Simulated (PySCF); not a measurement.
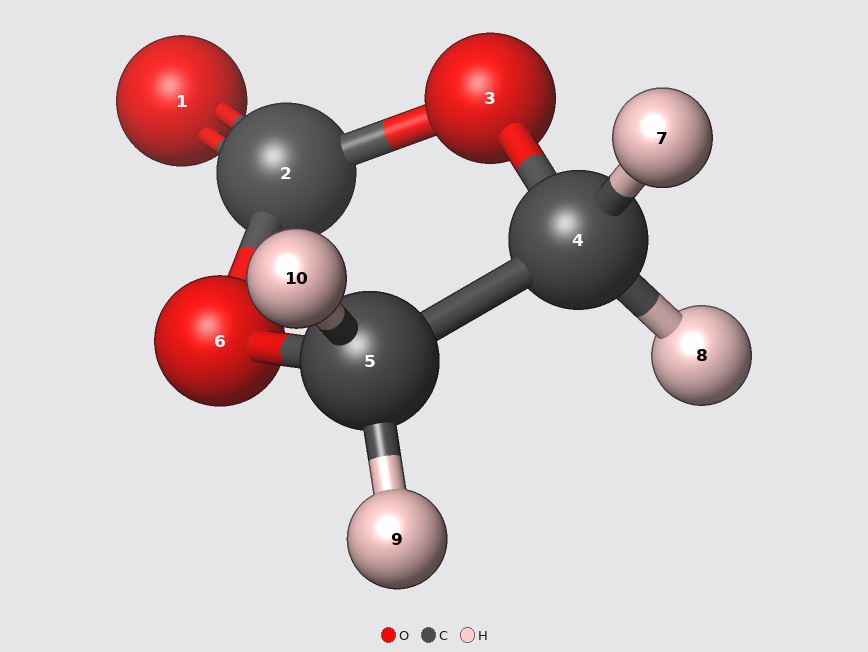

Atoms carry their numbers in the input. The geometry was computed by an optimisation with PBE0-D3(BJ)/def2-SVP. No frequency run is at hand to confirm it as a minimum.

List the bonds and their lengths.

| bond | length (Å) | order |
| --- | --- | --- |
| O1–C2 | 1.185 | double |
| C2–O3 | 1.350 | single |
| C2–O6 | 1.350 | single |
| O3–C4 | 1.414 | single |
| C4–C5 | 1.526 | single |
| C4–H7 | 1.098 | single |
| C4–H8 | 1.103 | single |
| C5–O6 | 1.414 | single |
| C5–H9 | 1.098 | single |
| C5–H10 | 1.103 | single |

The PBE0-D3(BJ)/def2-SVP geometry optimisation behind this (10 atoms in its input) took 36 s on one thread (processor not recorded).
